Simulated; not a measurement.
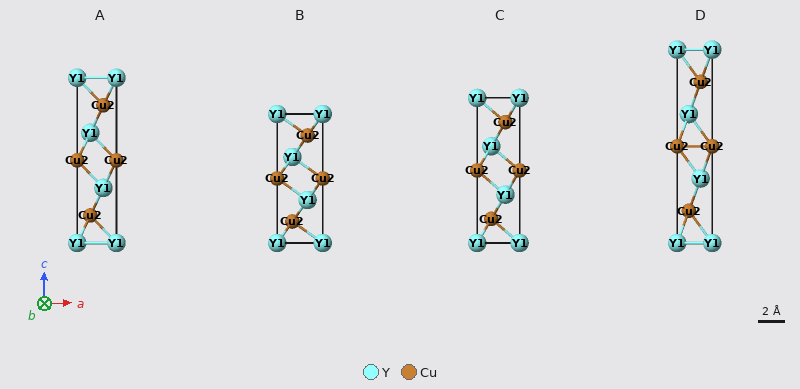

4 geometries from one relaxation of a crystal of YCu (built on the CuPt (L1_1)_166 type), in shuffled order. The picture is a ball-and-stick view of the conventional cell (3 times the calculation's cell), seen along the b axis. Lengths and directions refer to the drawn axes.

Case: CuPt (L1_1) type (R-3m, No. 166).

Computed with an electronic-structure code, DFT PBE, scalar-relativistic, plane waves, PAW. Settings: plane-wave cutoff 420 eV; k-point mesh 24 × 24 × 24; occupations gaussian; smearing width 0.1 eV; no spin polarisation; cell and atoms relaxed; force threshold 0.01 eV/Å; at most 80 steps.

### Order the frames from highest to lowest energy.

D, A, C, B. They are steps 0, 3, 9, 16, at +340 meV per atom, +104 meV per atom, +23.3 meV per atom relative to the last. The atoms keep their places relative to the cell (all moves are under 0.005 Å). The drawn cell changes as follows: a = b 3.130 → 4.069 Å (+30.0 %), c 14.954 → 9.974 Å (−33.3 %); the volume changes by +12.7 %. Some distances before and after: Cu2–Cu2 3.130 → 4.069 Å, Y1–Y1 3.130 → 4.069 Å, Y1–Cu2 3.078 → 2.878 Å. Among the angles between lasting bonds that change: Cu2–Y1–Cu2 61.1° → 90.0°, Y1–Cu2–Y1 118.9° → 90.0°, Y1–Cu2–Y1 61.1° → 90.0°. The space group (tolerance 0.01 Å) goes from R-3m (No. 166) to Fm-3m (No. 225). The energy falls by 340 meV per atom in 13 accepted moves (16 points after the start). All forces vanish by symmetry, so only the cell relaxes. Pressure: 2.18 GPa at the start and 0.01 GPa at the end. At 3 points the geometry stayed and the basis and grid were re-selected for the new cell (energy shift of 25.1 meV per atom at most each time). The run took 21 min on 1 thread of Arm Neoverse V1, with other jobs on the host, peak memory 1.5 GiB.
